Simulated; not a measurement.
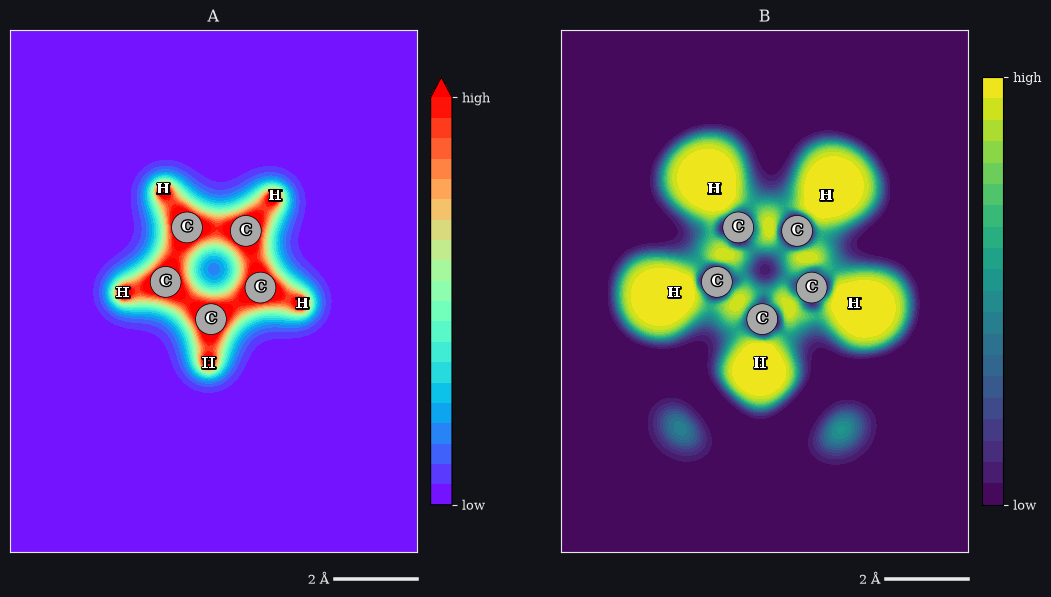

C11H14O3SnW (WCp(SnMe3)(CO)3): 2 fields on the plane of atoms C2, C3 and H8, with unlabelled colour scales. Grey discs cover the atomic cores.

Geometry: PBE-D4/def2-SVP; core potentials replace the inner electrons of W and Sn.

All numbers below come from RKS PBE0-D4/def2-TZVP.

The panels show electron density and electron localisation function in some order. Assign them.

Panel A: electron density. Panel B: electron localisation function. From the grid: C–C (1.43 Å): ρ is about 2 e/Å³ halfway; the ELF peaks at about 0.95 between the atoms; localised, covalent bonding.

Timing: the PBE0-D4/def2-TZVP single point behind this (30 atoms in its input) took 5.5 s of wall time on one NVIDIA H100 GPU, with 2 threads of AMD EPYC 7R13. The host and GPU were shared, and the program was a development build.
